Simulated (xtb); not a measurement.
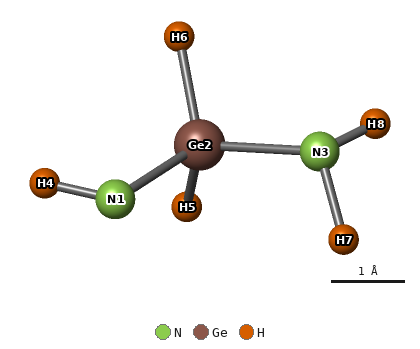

Fig. 1: The input geometry (ball-and-stick view, seen at a tilt; atoms are numbered from 1 in the order of the input). Sticks mark near contacts. Bond lengths as drawn: Ge–H 1.54 to 1.55 Å, Ge–N 1.83 to 1.86 Å and H–N 1.01 to 1.31 Å.

## Energy and gradient calculation of GeN2H5

The run: energy and gradient calculation of GeN2H5, multiplicity 2, SMILES [NH][GeH2][NH2]. Method and program: GFN1-xTB (xtb 6.7.1).

A bond length was changed on purpose from its optimised value.

Log:
```
* xtb version 6.7.1
   ID    Z sym.   atoms
    1    7 N      1, 3
    2   32 Ge     2
    3    1 H      4-8

           -------------------------------------------------
          |                Calculation Setup                |
           -------------------------------------------------

          program call               : xtb struc.xyz --uhf 1 --gfn 1 --grad
          coordinate file            : struc.xyz
          omp threads                :                     1

           -------------------------------------------------
          |                 G F N 1 - x T B                 |
           -------------------------------------------------

      * Hamiltonian:
        H0-scaling (s, p, d)           1.850000    2.250000    2.000000
        zeta-weighting                 0.000000
      * Dispersion:
        s8                             2.400000
        a1                             0.630000
        a2                             5.000000
        s9                             0.000000
      * Repulsion:
        kExp                           1.500000
        rExp                           1.000000
      * Coulomb:
        alpha                          2.000000
        third order                    atomic
        anisotropic                    false
      * Halogen bond correction:
        rad-scale                      1.300000
        damping                        0.440000

          ...................................................
          :                      SETUP                      :
          :.................................................:
          :  # basis functions                  28          :
          :  # atomic orbitals                  27          :
          :  # shells                           17          :
          :  # electrons                        19          :
          :  # halogen bonds                     0          :
          :  max. iterations                   250          :
          :  Hamiltonian                  GFN1-xTB          :
          :  restarted?                      false          :
          :  GBSA solvation                  false          :
          :  PC potential                    false          :
          :  electronic temp.          300.0000000     K    :
          :  accuracy                    1.0000000          :
          :  -> integral cutoff          0.2500000E+02      :
          :  -> integral neglect         0.1000000E-07      :
          :  -> SCF convergence          0.1000000E-05 Eh   :
          :  -> wf. convergence          0.2000000E-04 e    :
          :  Broyden damping             0.4000000          :
          :  net charge                          0          :
          :  unpaired electrons                  1          :
          ...................................................

 iter      E             dE          RMSdq      gap      omega  full diag
   1    -10.6497636 -0.106498E+02  0.486E+00    4.88       0.0  T
   2    -10.6384363  0.113273E-01  0.362E+00    6.37       1.0  T
   3    -10.6460595 -0.762316E-02  0.241E+00    4.62       1.0  T
   4    -10.6924383 -0.463789E-01  0.680E-01    5.89       1.0  T
   5    -10.6927097 -0.271404E-03  0.670E-01    5.80       1.0  T
   6    -10.6987086 -0.599884E-02  0.149E-01    5.80       1.0  T
   7    -10.6988693 -0.160717E-03  0.477E-02    5.82       1.0  T
   8    -10.6988822 -0.129054E-04  0.498E-03    5.84       7.1  T
   9    -10.6988820  0.164522E-06  0.548E-03    5.83       6.4  T
  10    -10.6988822 -0.197589E-06  0.973E-04    5.84      36.4  T
  11    -10.6988822 -0.179219E-08  0.885E-04    5.84      39.9  T
  12    -10.6988822 -0.754409E-08  0.132E-04    5.84     266.9  T
  13    -10.6988822 -0.844711E-10  0.826E-05    5.84     428.1  T

   *** convergence criteria satisfied after 13 iterations ***

         #    Occupation            Energy/Eh            Energy/eV
      -------------------------------------------------------------
         1        2.0000           -0.7307167             -19.8838
       ...           ...                  ...                  ...
         4        2.0000           -0.5339671             -14.5300
         5        2.0000           -0.5007348             -13.6257
         6        2.0000           -0.4858513             -13.2207
         7        2.0000           -0.4661642             -12.6850
         8        2.0000           -0.4317391             -11.7482
         9        1.9966           -0.4169607             -11.3461
        10        1.0034           -0.4061845             -11.0528 (HOMO)
        11                         -0.1917269              -5.2172 (LUMO)
        12                         -0.1881846              -5.1208
        13                         -0.1685617              -4.5868
        14                         -0.1587118              -4.3188
        15                         -0.1483967              -4.0381
       ...                                ...                  ...
        27                          0.5302052              14.4276
      -------------------------------------------------------------
                  HL-Gap            0.2144576 Eh            5.8357 eV
             Fermi-level           -0.3552642 Eh           -9.6672 eV

 SCC (total)                   0 d,  0 h,  0 min,  0.005 sec
 SCC setup                      ...        0 min,  0.000 sec (  1.336%)
 Dispersion                     ...        0 min,  0.000 sec (  0.558%)
 classical contributions        ...        0 min,  0.000 sec (  0.244%)
 integral evaluation            ...        0 min,  0.001 sec ( 23.000%)
 iterations                     ...        0 min,  0.002 sec ( 31.747%)
 molecular gradient             ...        0 min,  0.002 sec ( 40.261%)
 printout                       ...        0 min,  0.000 sec (  2.693%)

         :::::::::::::::::::::::::::::::::::::::::::::::::::::
         ::                     SUMMARY                     ::
         :::::::::::::::::::::::::::::::::::::::::::::::::::::
         :: total energy             -10.641979583789 Eh    ::
         :: gradient norm              0.136701222510 Eh/a0 ::
         :: HOMO-LUMO gap              5.835688260784 eV    ::
         ::.................................................::
         :: SCC energy               -10.698882235468 Eh    ::
         :: -> electrostatic           0.042978963278 Eh    ::
         :: repulsion energy           0.058856896850 Eh    ::
         :: dispersion energy         -0.001954245171 Eh    ::
         :: halogen bond corr.         0.000000000000 Eh    ::
         :: add. restraining           0.000000000000 Eh    ::
         :: total charge               0.000000000604 e     ::
         :::::::::::::::::::::::::::::::::::::::::::::::::::::

           -------------------------------------------------
          |                Property Printout                |
           -------------------------------------------------

    * Orbital Energies and Occupations

         #    Occupation            Energy/Eh            Energy/eV
      -------------------------------------------------------------
         1        2.0000           -0.7307167             -19.8838
         2        2.0000           -0.7141284             -19.4324
         3        2.0000           -0.6067726             -16.5111
         4        2.0000           -0.5339671             -14.5300
         5        2.0000           -0.5007348             -13.6257
         6        2.0000           -0.4858513             -13.2207
         7        2.0000           -0.4661642             -12.6850
         8        2.0000           -0.4317391             -11.7482
         9        1.9966           -0.4169607             -11.3461
        10        1.0034           -0.4061845             -11.0528 (HOMO)
        11                         -0.1917269              -5.2172 (LUMO)
        12                         -0.1881846              -5.1208
        13                         -0.1685617              -4.5868
        14                         -0.1587118              -4.3188
        15                         -0.1483967              -4.0381
        16                         -0.1163534              -3.1661
        17                         -0.0738628              -2.0099
        18                         -0.0698791              -1.9015
        19                         -0.0520359              -1.4160
        20                         -0.0489278              -1.3314
        21                         -0.0230743              -0.6279
       ...                                ...                  ...
        27                          0.5302052              14.4276
      -------------------------------------------------------------
                  HL-Gap            0.2144576 Eh            5.8357 eV
             Fermi-level           -0.3552642 Eh           -9.6672 eV

  Mulliken/CM5 charges         n(s)   n(p)   n(d)
     1N    -0.36810 -0.60848   1.656  3.712  0.000
     2Ge    0.32188  0.31111   1.301  1.848  0.529
     3N    -0.44769 -0.78534   1.552  3.896  0.000
     4H     0.19861  0.38245   0.801  0.000  0.000
     5H    -0.03808  0.02301   1.038  0.000  0.000
     6H    -0.04278  0.01996   1.043  0.000  0.000
     7H     0.17413  0.26527   0.826  0.000  0.000
     8H     0.20203  0.39202   0.798  0.000  0.000

Wiberg/Mayer (AO) data.
largest (>0.10) Wiberg bond orders for each atom

 ---------------------------------------------------------------------------
     #   Z sym  total        # sym  WBO       # sym  WBO       # sym  WBO
 ---------------------------------------------------------------------------
     1   7 N    2.417 --     2 Ge   1.275     4 H    0.948
     2  32 Ge   4.307 --     1 N    1.275     3 N    1.183     6 H    0.889
                             5 H    0.860
     3   7 N    3.126 --     2 Ge   1.183     8 H    0.938     7 H    0.891
     4   1 H    0.970 --     1 N    0.948
     5   1 H    0.998 --     2 Ge   0.860
     6   1 H    0.999 --     2 Ge   0.889
     7   1 H    0.972 --     3 N    0.891
     8   1 H    0.965 --     3 N    0.938
 ---------------------------------------------------------------------------

Topologies differ in total number of bonds
Writing topology from bond orders to xtbtopo.mol

 dipole moment from electron density (au)
     X       Y       Z
   0.8212   0.4638  -0.4028  total (Debye):    2.607

           -------------------------------------------------
          | TOTAL ENERGY              -10.641979583789 Eh   |
          | GRADIENT NORM               0.136701222510 Eh/α |
          | HOMO-LUMO GAP               5.835688260784 eV   |
           -------------------------------------------------

------------------------------------------------------------------------
------------------------------------------------------------------------
 total:
 *  cpu-time:     0 d,  0 h,  0 min,  0.011 sec
 * ratio c/w:     1.000 speedup
 SCF:
 *  cpu-time:     0 d,  0 h,  0 min,  0.005 sec
 * ratio c/w:     1.000 speedup
```

The run was set up as follows.

Input file (struc.xyz):
```
8
GeH5N2
N     -1.67277     0.14575    -0.39325
Ge     0.06823     0.71875    -0.06845
N      0.78173    -0.59025     0.99105
H     -2.21827     0.92235    -0.78115
H      0.72213     0.88625    -1.46615
H      0.15903     2.04445     0.71195
H      0.68020    -1.79830     0.48420
H      1.73573    -0.43475     1.28455
```

Launched with:
```bash
xtb struc.xyz --uhf 1 --gfn 1 --grad > xtb.out 2> xtb.err
```

Summary:

- outcome: converged
- electrons treated: 19
- total energy: −10.641980 hartree
- dispersion energy: −0.001954 hartree
- basis functions: 28
- largest force: 5.068 eV/Å
- dipole moment: 2.61 D
- hardware: 1 thread of Intel Xeon @ 2.90GHz (Ice Lake), 16 GiB of memory available, shared host
- peak memory: 0.069 GiB
